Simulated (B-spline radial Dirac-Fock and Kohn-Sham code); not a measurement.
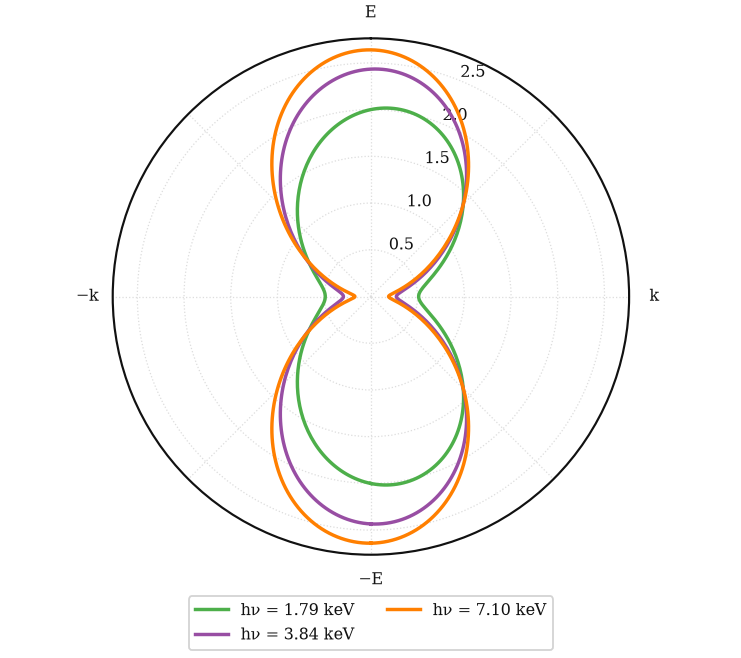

Figure. Angular distribution of photoelectrons from O3 (5p3/2) in the plane of the polarisation E (up) and the photon direction k (right), relative to an isotropic one. Species: Sg⁴⁺. Computed with a radial B-spline solver: a Dirac–Hartree–Slater potential; 1 + βP₂(cos θ) + (δ + γ cos²θ) sin θ cos φ with E1 and E1–E2 terms. Open shells are averaged over j.

Summarise the result.

At 1.79 keV, β = 1.001, γ = 0.395 and δ = 0.011. At 3.84 keV, β = 1.434, γ = 0.133 and δ = −0.011. At 7.10 keV, β = 1.640, γ = −0.047 and δ = 0.009. At 7.10 keV the emission 45° forward of E is 0.99 times that 45° backward, and the lobe peaks 0° from E.
